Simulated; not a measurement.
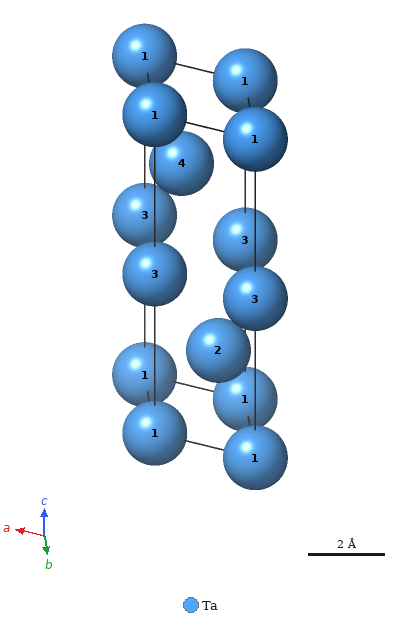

**Figure 1.** The structure (spheres-only view of the cell of the calculation, seen at an oblique angle; atoms are numbered from 1 in the order of the input).

## Single-point calculation of Ta

- system: Ta (P6₃/mmc, 4 atoms in the cell)
- method: DFT r2SCAN, scalar-relativistic, plane waves, PAW, no spin polarisation

The structure was built on a prototype by a generator; it need not be a known phase. It belongs to a series of runs on one base structure; here: stacking ABAC, relaxed, on a denser mesh. Figures and captions count atoms from 1; the log counts them from 0 in places.

Input file:
```yaml
crystal:
  lattice:
    - [2.9346599987, 0.0, 0.0]
    - [-1.4673299993, 2.5414901103, 0.0]
    - [0.0, 0.0, 9.9561422945]
  atoms:
    - { symbol: Ta, position: [0.0, 0.0, 0.0] }
    - { symbol: Ta, position: [0.3333333333, 0.6666666667, 0.25] }
    - { symbol: Ta, position: [0.0, 0.0, 0.5] }
    - { symbol: Ta, position: [0.6666666667, 0.3333333333, 0.75] }
basis:
  ecutwfc: 500
kpoints:
  mp_grid: { grid: [30, 30, 10] }
hamiltonian:
  xc: r2scan
scf:
  occupations: { method: gaussian, width: 0.1 }
output:
  forces: true
  stress: true
  eigenvalues: true
```

Run as:
```bash
dft run input.yaml --threads 1 --pin off --max-ram 2560MiB --backend cpu --events-out ev --progress --plain --runs-dir out
```

Output:
```
Engine: dft, x86_64-unknown-linux-gnu
Pseudopotentials: kind: paw
Pseudopotential: Ta, paw, valence charge 13, recommended cutoff 500 eV (meta_gga), Ta.paw
Functional definition: r2SCAN
  parameter k0 = 0.174
  parameter k1 = 0.065
  parameter a1 = 4.9479
  exchange = r2scan_x(k0 = k0, k1 = k1, a1 = a1)
  correlation = r2scan_c
Crystal: 4 atoms, lattice volume = 74.257 Å³
Basis set: ecut = 500 eV, 1909 PW (Γ), exchange–correlation on 96×96×300 points (64 copies of the dense FFT grid, shifted against one another)
Bands: 32, of which v1, the nominal top of the filled ones, is band 26 counted from 1 (25 counted from 0)
Symmetry: 24 space group operations
Space group: P63/mmc (ITA 194), of the structure as read, at distance tolerance 4.2e-5 Å
k-points: 546 of 9000
Non-local potential: Ta, projectors of the file, l = 0: 3, l = 1: 2, l = 2: 2, l = 3: 1
PAW form: soft (Blöchl's): semilocal exchange-correlation on the pseudo side does not see the compensation charge
PAW frozen core: Ta, regenerated for the run's functional (the file was generated under x = pbe(κ = 0.804, μ = 0.2195149727645171), c = pbe(β = 0.06672455060314922))
PAW one-centre angular grid: Ta, 590 points (default); XC on 160 Gauss nodes
Initial density: superposition of atomic densities (neutral atoms: chi_scale 0, normalization atom), corrected by the library's trained network
Initial wavefunctions: pseudopotential atomic-orbital guess
Functional: x = r2scan, c = r2scan; τ floored in thin density (d = 2e-4 eV/Å³)
SCF iter   1: F=—  HF=-39776.167646 eV  |F-HF|=—  |Δ(HF+E_count)|=         —  Δρ=8.20e-3  dr2=5.76e-2  dr2_τ=6.51e-2  ethr=1.77e-3  ⟨swp⟩=4.5  Hψ=70483  notcnv=0
preconditioner: auto → Kerker (q_TF=auto, 2.571 Å⁻¹)  [metal: Δε(μ)=0.003 eV  Ē_g=4.190 eV  σ=0.100 eV  W_gap=0.02  n_scr=26 (ndim 8)  ℏωp=19.3 eV  f_vac=0.000  D(μ)=3.43/eV (n_scr^D=38)]
SCF iter   2: F=—  HF=-39776.232674 eV  |F-HF|=—  |Δ(HF+E_count)|=   6.50e-2  Δρ=5.02e-3  dr2=6.67e-3  dr2_τ=2.36e-3  ethr=1.11e-4  ⟨swp⟩=2.5  Hψ=30169  notcnv=0  defer=1
SCF iter   3: F=—  HF=-39776.237298 eV  |F-HF|=—  |Δ(HF+E_count)|=   4.62e-3  Δρ=2.27e-3  dr2=1.97e-3  dr2_τ=2.81e-4  ethr=1.28e-5  ⟨swp⟩=2.5  Hψ=22108  notcnv=0  defer=1
SCF iter   4: F=—  HF=-39776.238392 eV  |F-HF|=—  |Δ(HF+E_count)|=   1.09e-3  Δρ=2.61e-4  dr2=6.06e-5  dr2_τ=4.87e-6  ethr=3.79e-6  ⟨swp⟩=2.2  Hψ=24571  notcnv=0  defer=1
SCF iter   5: F=—  HF=-39776.238395 eV  |F-HF|=—  |Δ(HF+E_count)|=   3.40e-6  Δρ=5.16e-5  dr2=1.59e-6  dr2_τ=1.29e-7  ethr=1.16e-7  ⟨swp⟩=2.1  Hψ=21438  notcnv=0  defer=1
SCF iter   6: F=-39776.238396 eV  HF=-39776.238396 eV  |F-HF|=3.27e-8  |Δ(HF+E_count)|=   5.32e-7  Δρ=6.82e-6  dr2=6.02e-8  dr2_τ=1.10e-8  ethr=1.92e-10  ⟨swp⟩=6.3  Hψ=85047  notcnv=0
SCF 1 converged in 6 iterations: F = -39776.238396 eV  dr2 = 6.02e-8
  greatest PAW one-centre occupation: 0.998 electrons in one spin orbital (limit 2), on the Ta atom at site 3 (counted from 0), in its partial waves of l = 0
SCF converged after 6 iterations
Free energy (F): -39776.238396 eV
Harris-Foulkes:  -39776.238396 eV  (|F-HF|=3.27e-8)
Internal energy: -39776.221282 eV  (E = F + TS)
E sigma→0 (E₀):  -39776.229839 eV
Entropy (-TS):   -0.017114 eV (-4.278 meV/atom)
Fermi energy:    18.315784 eV
--- Per-component energies (eV) ---
  E_band       = -498.623015
  E_kinetic    = 1464.786024
  E_local      = -2262.045528  (includes V_loc(G=0)·N_el)
  E_nonlocal   = 58.076353
  E_hartree    = 781.313378
  E_xc         = -816.459825
  E_vxc        = -886.199285  (∫ρ·V_xc dr)
  E_paw        = -33691.008477  (= ΣΔE_a)
  E_vpaw       = -480.423187  (= ΣTr[D̂ρ^β])
  E_aug_tail   = 0.000325  (compensation charges beyond the density's cutoff)
  E_vtau       = 44.559029  (kinetic-family band-sum trace: ∫τ·v_τ [+ j·A + Jᵃ·Aᵃ] dr)
  E_ewald      = -5307.858412
  E_core_change = -3.025121  (= ΣΔE_core)
  E_smearing   = -0.017114  (= −TS)
  E_closure    = 0.000000  (closes the sum)
  Σ components = -39776.238396   (vs F -39776.238396, Δ=0.00e0)
--- Forces (eV/Å), atoms counted from 1 ---
  atom   1  Ta    -0.00000000     0.00000000    -0.00000000
  atom   2  Ta     0.00000000     0.00000000     0.00000000
  atom   3  Ta    -0.00000000     0.00000000     0.00000000
  atom   4  Ta     0.00000000    -0.00000000    -0.00000000
  max |Σ_I F_I| component: 1.85e-17 eV/Å
--- Stress (GPa, compression-positive) ---
       -0.006379      -0.000000      -0.000000
       -0.000000      -0.006379      -0.000000
       -0.000000      -0.000000      -0.044947
  P = ⅓ Tr σ = -0.0192 GPa (-0.192 kbar)
--- Band table (eV; the first three rows and the last of 546) ---
  k-point 0: bands = ["-51.1407", "-51.1229", "-51.0363", "-51.0182", "-17.4973", "-17.0337", "-16.9767", "-16.5378", "-16.5378", "-16.5089", "-16.5089", "-16.4794", "-16.4201", "-16.4201", "-16.3905", "-16.3905", "9.6784", "11.7321", "11.7738", "13.2857", "17.2880", "17.2974", "18.2849", "18.4275", "18.7673", "18.7673", "18.8382", "18.8382", "19.2929", "19.2929", "19.4051", "19.4051"]
  k-point 1: bands = ["-51.1403", "-51.1234", "-51.0357", "-51.0186", "-17.4914", "-17.0891", "-16.9206", "-16.5372", "-16.5372", "-16.5098", "-16.5098", "-16.4861", "-16.4192", "-16.4192", "-16.3911", "-16.3911", "9.7035", "11.4300", "12.0670", "13.2768", "17.2576", "17.3699", "18.2660", "18.3838", "18.7743", "18.7743", "18.8447", "18.8447", "19.2827", "19.2827", "19.3927", "19.3927"]
  k-point 2: bands = ["-51.1392", "-51.1249", "-51.0342", "-51.0197", "-17.4740", "-17.1629", "-16.8444", "-16.5355", "-16.5355", "-16.5124", "-16.5124", "-16.5059", "-16.4165", "-16.4165", "-16.3928", "-16.3928", "9.7781", "11.1117", "12.3577", "13.2483", "17.2741", "17.4781", "18.2096", "18.2621", "18.7946", "18.7946", "18.8624", "18.8624", "19.2559", "19.2559", "19.3582", "19.3582"]
  k-point 545: bands = ["-51.0327", "-51.0327", "-50.9460", "-50.9460", "-17.2990", "-17.2990", "-17.2041", "-17.2041", "-17.1784", "-17.1784", "-17.0515", "-17.0515", "-16.7478", "-16.7478", "-16.7132", "-16.7132", "15.4070", "15.4070", "15.8807", "15.8807", "16.0788", "16.0788", "16.2700", "16.2700", "17.6136", "17.6136", "17.7130", "17.7130", "19.9915", "19.9915", "21.1463", "21.1463"]
```

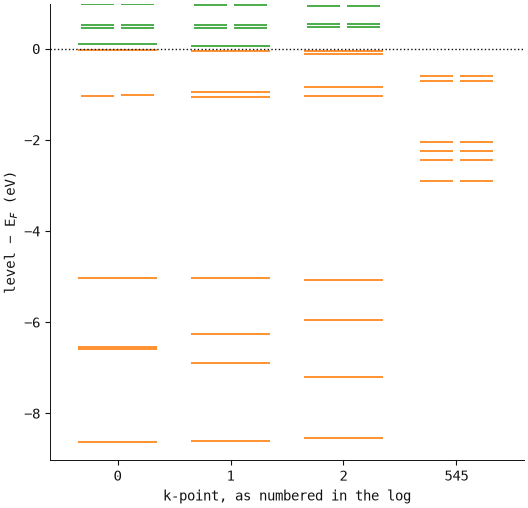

**Figure 2.** Kohn–Sham levels near the Fermi level (dotted) at the few k-points that the log prints; levels within 0.02 eV of each other stand side by side. The system is metallic on the full mesh.

Results in brief:

```json
{"quantity": "outcome", "value": "converged"}
{"quantity": "space group (tolerance 0.01 Å)", "value": "P6₃/mmc (194)"}
{"quantity": "electrons treated", "value": "52"}
{"quantity": "free energy", "value": "−39776.2384 eV"}
{"quantity": "Fermi energy", "value": "18.316 eV"}
{"quantity": "gap on the k-point mesh", "value": "none (metallic)"}
{"quantity": "pressure", "value": "−0.02 GPa"}
{"quantity": "largest force (length of the vector)", "value": "under 0.001 eV/Å"}
{"quantity": "hardware", "value": "1 thread of AMD EPYC (Zen 3), 189 GiB of memory available, shared host"}
{"quantity": "wall time", "value": "4 min"}
{"quantity": "peak memory", "value": "1.4 GiB"}
```

Notes:

Spin–orbit coupling is left out, which matters for Ta.
